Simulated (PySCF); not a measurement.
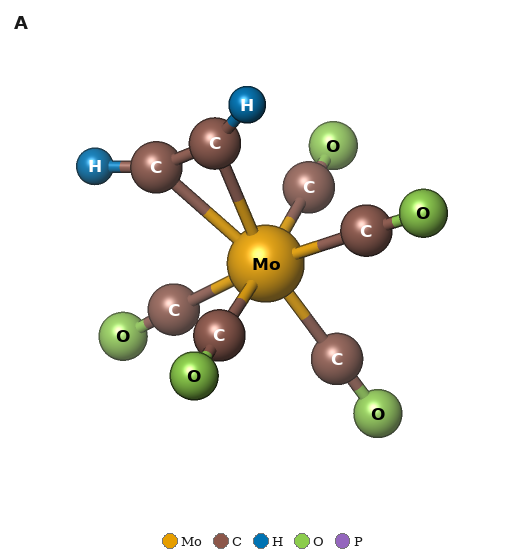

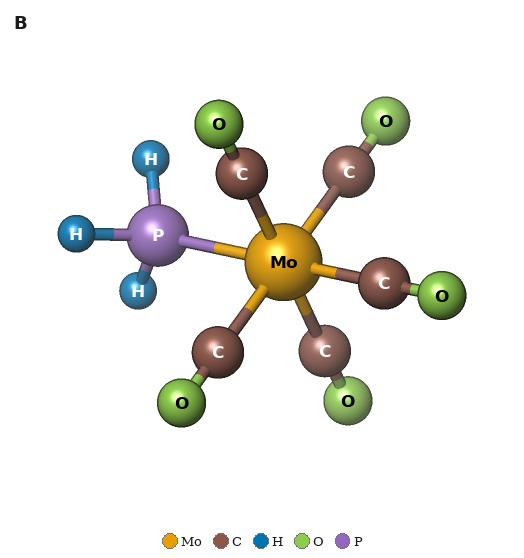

Two related species, optimised with PBE0-D3(BJ)/def2-SVP; properties computed with PySCF 2.14.0. Both: charge 0, singlet.

**Identify both.**

A is Mo(C2H2)(CO)5, B is Mo(PH3)(CO)5.

Compare them. With CAM-B3LYP/def2-SVPD, core potentials on Mo: dipole moment (D), HOMO–LUMO gap (eV), HOMO energy (Kohn–Sham orbital) (eV), lowest vertical singlet excitation (eV), mean static polarisability (bohr³). With PBE0-D3(BJ)/def2-SVP: mean Mo–C length (Å).

```
                               quantity      A      B
                      dipole moment (D)   2.63   4.12
                     HOMO–LUMO gap (eV)   6.79   7.02
   HOMO energy (Kohn–Sham orbital) (eV)  −7.44  −7.81
lowest vertical singlet excitation (eV)   3.18   3.67
     mean static polarisability (bohr³)  145.2  152.6
                   mean Mo–C length (Å)  2.126  2.035
```

Each is one conformer, and no frequency run is at hand to confirm it as a minimum.

Wall times with 15 atoms in the input: PBE0-D3(BJ)/def2-SVP geometry optimisation (2 runs), 8.9 to 14 min each; TDDFT CAM-B3LYP/def2-SVPD (2 runs), 20 min each. They ran on one thread of AMD EPYC. This isn't a like-for-like benchmark. The hosts were shared, so the times are rough.
